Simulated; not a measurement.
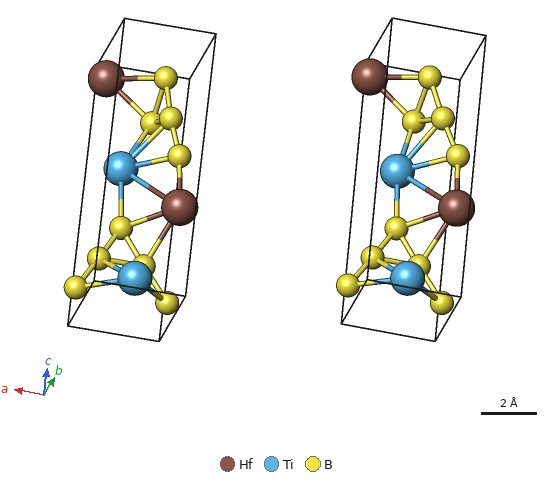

Two geometries of solid HfTiB₄ (a generated structure, set up in P1) (coarse preliminary run), drawn at one scale. One is the start of a relaxation, the other its converged end. A ball-and-stick model of the cell of the calculation, reduced to other axes, seen from a free direction. Lengths and directions refer to the drawn axes.

Level of theory: DFT PBE, scalar-relativistic, plane waves, PAW. Set-up: plane-wave cutoff 420 eV; k-point mesh 6 × 6 × 2; occupations gaussian; smearing width 0.1 eV; no spin polarisation; cell and atoms relaxed; force threshold 0.04 eV/Å; at most 70 steps.

### Which geometry has the lower energy?

The right one is the relaxed one. Over 6 accepted moves (8 points after the start) the energy falls by 17.5 meV per atom. Largest force component: 0.33 eV/Å at the start, 0.021 eV/Å at the end. Pressure: 0.59 GPa at the start and −0.04 GPa at the end. The line search rejected the trial step at point 4 of the run. At 1 point the geometry stayed and the basis and grid were re-selected for the new cell (energy shift of 0.2 meV per atom at most each time). The atom that moves furthest relative to the cell is a B atom (0.34 Å along +a). Largest moves by element: B 0.34 Å, Ti 0.23 Å, Hf 0.20 Å. The drawn cell changes at constant volume: a 3.490 → 3.581 Å (+2.6 %), b 3.211 → 3.147 Å (−2.0 %), c 11.602 → 11.504 Å (−0.9 %), β 95.7° → 93.6°. Among the contacts that change: B–Ti 3.006 → 3.258 Å, B–Hf 3.247 → 3.023 Å, B–Hf 3.213 → 3.023 Å, B–Ti 2.488 → 2.342 Å. Bond angles that change, for instance: Ti–B–B 96.3° → 108.0°, Hf–B–B 168.5° → 158.2°, Hf–B–Ti 92.8° → 88.0°. Within 0.06 Å the space group is Pm at the start and Pm at the end; at a tighter tolerance small leftover displacements or strains of the cell lower it. The run took 2.9 min on 1 thread of Intel(R) Xeon(R) 6975P-C (Granite Rapids), on a shared host, peak memory 0.6 GiB.
